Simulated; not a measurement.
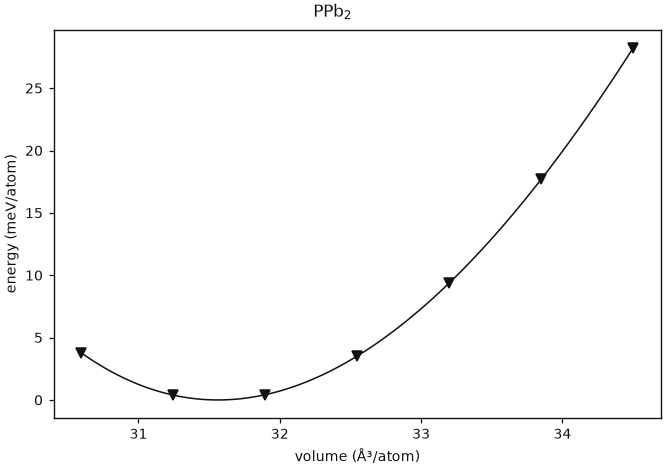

The plot gives the computed energy against volume for PPb₂, space group P4/mmm (No. 123) (cell built by us, not taken from a database).

The given structure:
```cif
data_structure
_symmetry_space_group_name_H-M 'P 1'
_symmetry_Int_Tables_number 1
_cell_length_a 4.0528
_cell_length_b 4.0528
_cell_length_c 5.9449
_cell_angle_alpha 90.000
_cell_angle_beta 90.000
_cell_angle_gamma 90.000
_cell_volume 97.64
loop_
_atom_site_label
_atom_site_type_symbol
_atom_site_fract_x
_atom_site_fract_y
_atom_site_fract_z
_atom_site_occupancy
P1 P 0.00000 0.00000 0.00000 1
Pb1 Pb 0.00000 0.00000 0.50000 1
Pb2 Pb 0.50000 0.50000 0.00000 1
```

How it was computed, with an electronic-structure code: all-electron LAPW DFT, no spin polarisation; energies at scaled volumes of the given cell, shape and fractions fixed, counted from the fit's minimum, third-order Birch-Murnaghan fit. Level: PBE.

| setting | value |
| --- | --- |
| k mesh | 7×7×5 |
| occupations | Fermi–Dirac |
| smearing width | 0.05 eV |
| potentials | all electron LAPW, scalar relativistic |
| program settings | basis error eV/atom 0.001 |

From this curve and the settings, what does the calculation give for the pressure at the same points?

The pressure falls from 1.29 GPa at volume 30.60 Å³/atom to −2.84 GPa at 34.50 Å³/atom, and changes sign near 31.57 Å³/atom.

| volume (Å³/atom) | pressure (GPa) |
| --- | --- |
| 30.60 | 1.29 |
| 31.25 | 0.40 |
| 31.90 | −0.40 |
| 32.55 | −1.11 |
| 33.20 | −1.75 |
| 33.85 | −2.33 |
| 34.50 | −2.84 |

Note: spin-orbit coupling left out, heavy elements; shape and atomic fractions are frozen while scaling, which makes layered, chain and framework solids too stiff.

The PBE equation of state behind this (3 atoms in its input) needed 89 s of wall time on 2 threads of Arm Neoverse V1. The host was shared, and the program was a development build.
